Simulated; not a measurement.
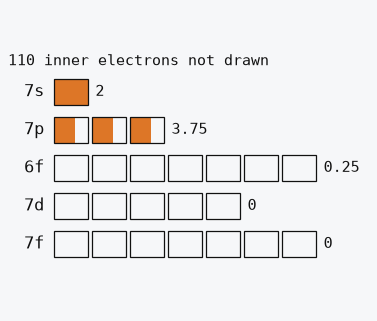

*The outer shells as the input fills them: a box for each of the 2l + 1 orbitals, shaded by the share of the shell that is filled, with the electron count at the right.*

# Atomic calculation, with input and output: Lv

Lv, configuration [Rn] 5f14 6d10 7s2 7p3.75 6f0.25 7d0 7f0. Level asked for: Dirac Kohn-Sham, Wu-Cohen GGA, spin-unpolarised, spherical densities, point nucleus (a radial solver).

## Input file
```
Z 116
configuration [Rn] 5f14 6d10 7s2 7p3.75 6f0.25 7d0 7f0
relativity Dirac
functional wc,pbe
spin unpolarised
j_filling energy
nucleus point
c 137.035999084
```

Energies in input and log are in hartree, lengths in bohr.

Hardware: 1 CPU thread, shared host.

## Log
```
1s1/2   1   2.0000       -7848.39532230
2s1/2   1   2.0000       -1625.72048090
2p1/2   1   2.0000       -1574.32246544
2p3/2   1   4.0000       -1080.01698201
3s1/2   1   2.0000        -438.99089220
3p1/2   1   2.0000        -416.74725152
3p3/2   1   4.0000        -296.28133130
3d3/2   1   4.0000        -266.54723165
3d5/2   1   6.0000        -247.21966764
4s1/2   1   2.0000        -127.89696392
4p1/2   1   2.0000        -117.47826193
4p3/2   1   4.0000         -82.73298363
4d3/2   1   4.0000         -68.14960873
4d5/2   1   6.0000         -62.84648037
4f5/2   1   6.0000         -43.76271552
4f7/2   1   8.0000         -42.18427523
5s1/2   1   2.0000         -34.63630361
5p1/2   1   2.0000         -30.01604043
5p3/2   1   4.0000         -19.79889383
5d3/2   1   4.0000         -13.55093436
5d5/2   1   6.0000         -12.16350460
5f5/2   1   6.0000          -4.70535719
5f7/2   1   8.0000          -4.39247968
6s1/2   1   2.0000          -7.05288162
6p1/2   1   2.0000          -5.33005196
6p3/2   1   4.0000          -2.99634858
6d3/2   1   4.0000          -1.07602835
6d5/2   1   6.0000          -0.87282971
7s1/2   1   2.0000          -0.81092483
7p1/2   1   2.0000          -0.41239849
7p3/2   1   1.7500          -0.17629599
6f5/2   1   0.2500          -0.00601350
6f7/2   1   0.0000          -0.03488320
7d3/2   1   0.0000          -0.11558087
7d5/2   1   0.0000          -0.10505222
7f5/2   1   0.0000          -0.02236441
7f7/2   1   0.0000          -0.02225586
Etot -52512.11436427528
Ekin 81585.37697078267
Encl -151704.36838738678
Eh 18366.147989563295
Exc -759.2709372344593
err 0.000250991039228214
it 170
```

## Outcome

```tsv
quantity	value
outcome	not converged
total energy	−52512.1144 hartree
kinetic energy	81585.3770 hartree
electron–nucleus energy	−151704.3684 hartree
Hartree energy	18366.1480 hartree
exchange–correlation energy	−759.270937 hartree
SCF iterations	170
wall time	2.4 s
```

## Diagnosis

The run did not meet its convergence test in 170 iterations, so its last values are not results.
